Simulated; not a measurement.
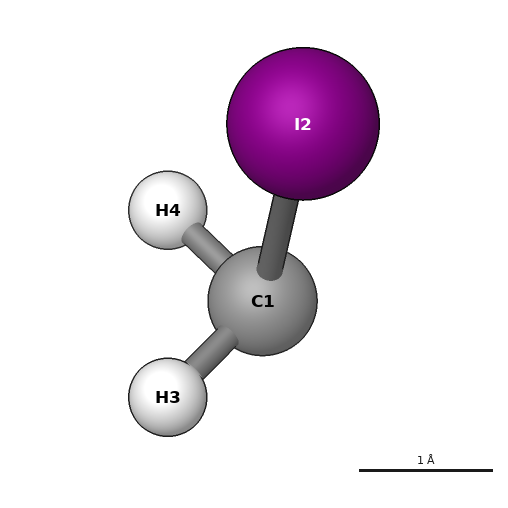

Orthographic view with a scale bar. The species has charge −1 and is a spin singlet. Computed geometry: PBE-D4/def2-SVPD optimisation. No frequency run is at hand to confirm it as a minimum.

Give an XYZ file in the frame of the picture: x to the right, y up, z towards the viewer, origin at the mean of the atomic positions.

```xyz
4
CH2I
C    0.28  -0.32  -0.45
I    0.59   1.01   1.41
H   -0.43  -1.05   0.03
H   -0.43   0.36  -0.99
```

The run behind this (4 atoms in its input) took 17 s of wall time on 2 threads of AMD EPYC 7571. The host was shared, so the time is rough. The program was a development build.
